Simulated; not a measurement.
**H6SSi2···HF: density, localisation and related maps**

The calculation's input:

```
crystal:
  periodic: [false, false, false]
  atoms:
    - { symbol: Si, position_ang: [-0.642438, 0.349231, -0.946522] }
    - { symbol: F, position_ang: [0.031046, -2.159102, 0.522928] }
    - { symbol: H, position_ang: [-1.059024, 1.637652, -1.570362] }
    - { symbol: H, position_ang: [-1.697547, -0.650438, -1.232166] }
    - { symbol: Si, position_ang: [-0.18937, 0.657653, 1.333257] }
    - { symbol: H, position_ang: [0.743159, -2.15726, -0.058384] }
    - { symbol: S, position_ang: [1.080629, -0.401519, -2.021422] }
    - { symbol: H, position_ang: [-1.083525, -0.157724, 2.191546] }
    - { symbol: H, position_ang: [1.231694, 0.31529, 1.610747] }
    - { symbol: H, position_ang: [-0.384517, 2.094668, 1.680388] }
    - { symbol: H, position_ang: [1.969894, 0.471549, -1.510009] }
basis:
  gaussian: { orbitals: "6-31G*" }
hamiltonian:
  xc: r2scanh
  dispersion: d4
relax:
  f_tol: 0.03
  max_steps: 50
output:
  orbitals: {}
```

Command:

```sh
dft run input.yaml --threads 2 --pin off --max-ram 3072MiB --backend cpu --events-out ev --progress --plain --runs-dir out
```

The fields are those of the run's last geometry, not of the input's.

These are results of RKS r2SCANh-D4/6-31G*, not measurements.

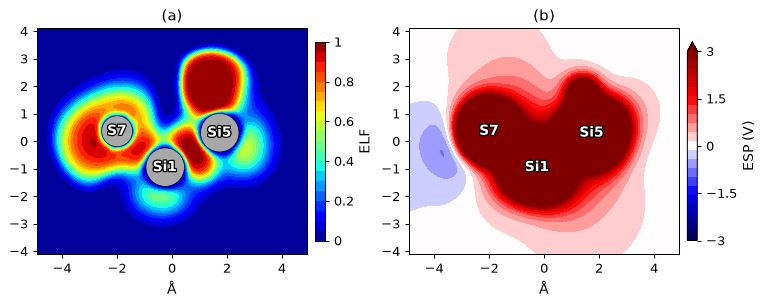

Figure 1. (a) ELF; (b) electrostatic potential on the plane of atoms Si5, Si1 and S7. Grey discs cover the atomic cores in the ELF map.

**Interpret the plot.**

- The plane passes through Si and S nuclei.
- Si–S (2.18 Å): the ELF peaks at about 0.90 between the atoms: a covalent bond.
- Si–Si (2.35 Å): the ELF peaks at about 1 between the atoms; localised, covalent bonding.
- The ELF also peaks beside S7, away from the bonds: lone-pair regions.
- Outside the dense part of the complex the potential is most negative (−0.7 V) near S7.

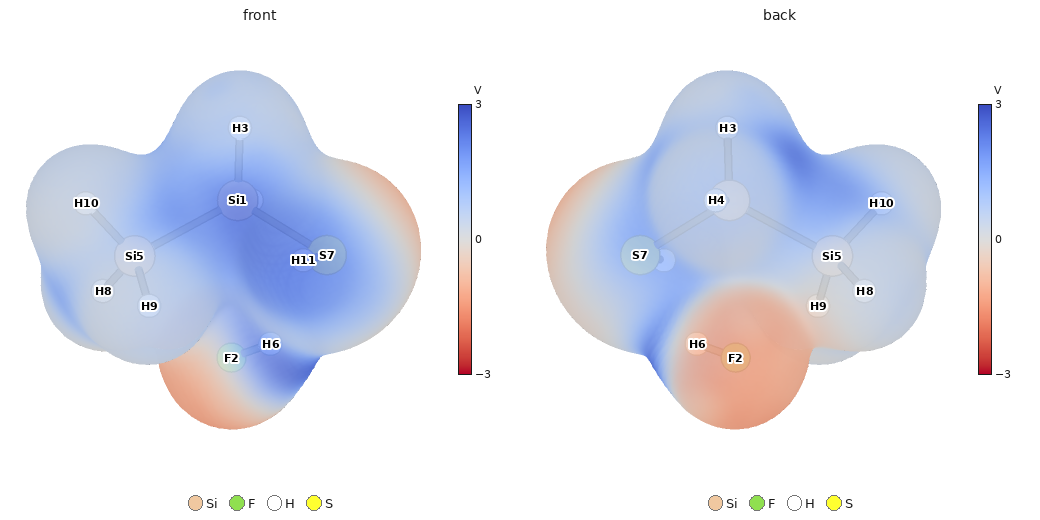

Figure 2. The molecular electrostatic potential painted on the density surface at 0.004 e/bohr³, seen from the front and from behind; the colour scale runs from red (negative) to blue (positive).

**Describe the electrostatic potential map.**

The most negative region (about −1.3 V) lies over F2, the most positive (about +2.3 V) over Si1, H6 and H11.

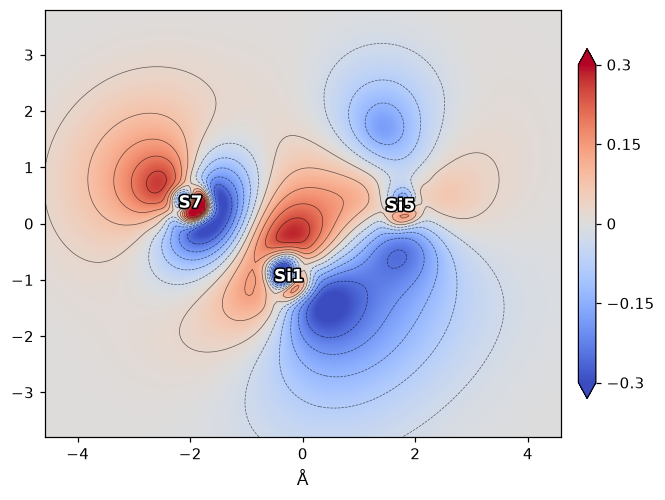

Figure 3. The LUMO on the plane of atoms Si5, Si1 and S7 (values in Å⁻³ᐟ²; the overall sign is arbitrary).

**Where does this orbital lie, and at what energy?**

By Hirshfeld shares it lies mainly on Si1 (about 40 %), S7 (about 20 %) and Si5 (about 20 %). Its energy is −0.95 eV.

The r2SCANh-D4/6-31G* relaxation behind this (11 atoms in its input) took 40 s on 2 threads of Intel Xeon Platinum 8259CL (Skylake/Cascade Lake), with a peak memory of 0.23 GiB. The host was shared, so the time is rough. The program was a development build.
